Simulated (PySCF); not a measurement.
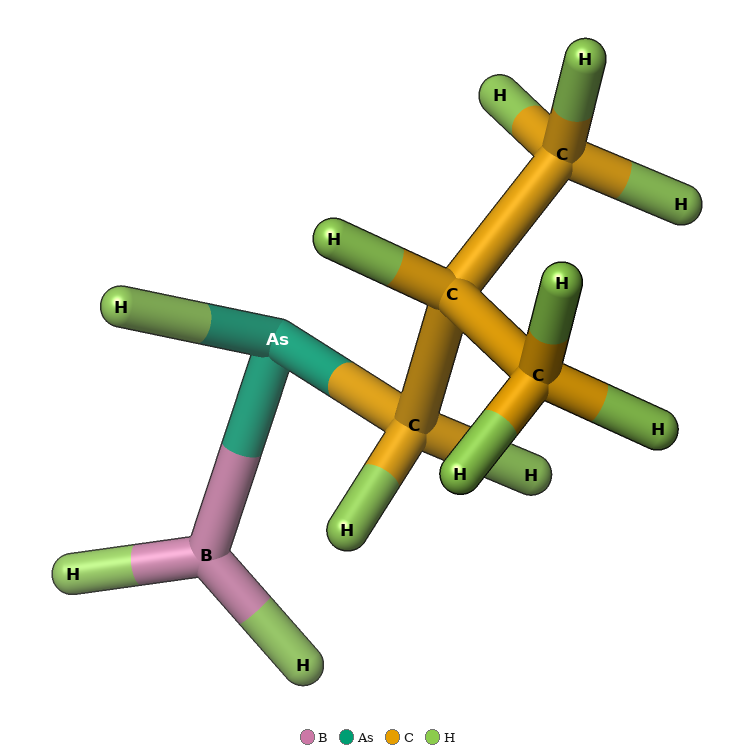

The geometry was computed by an optimisation with GFN2-xTB. No frequency run is at hand to confirm it as a minimum. Level of theory: ωB97X-D/def2-SVPD, gas phase (PySCF 2.14.0). Excitations: vertical, linear response.

What does the calculation give?

The species is C4H12AsB (`B[AsH]CC(C)C`).
- dipole moment: 1.18 D
- HOMO energy (Kohn–Sham orbital): −8.75 eV
- LUMO energy (Kohn–Sham orbital): 0.06 eV
- HOMO–LUMO gap: 8.81 eV
- mean static polarisability: 98.0 bohr³
- lowest vertical singlet excitation: 4.32 eV
- its oscillator strength: 0.062
- brightest of the 8 lowest singlets: 7.53 eV
- its oscillator strength: 0.13

The geometry is semi-empirical. Around As, B such bond lengths and angles can be off by a tenth of an ångström or more and by several degrees, and values that hang on the shape move with them.

The TDDFT wB97X-D/def2-SVPD run behind this (18 atoms in its input) took 1.7 min on one thread of Arm Neoverse N1, with a peak memory of 0.98 GiB. The host was shared with other jobs.
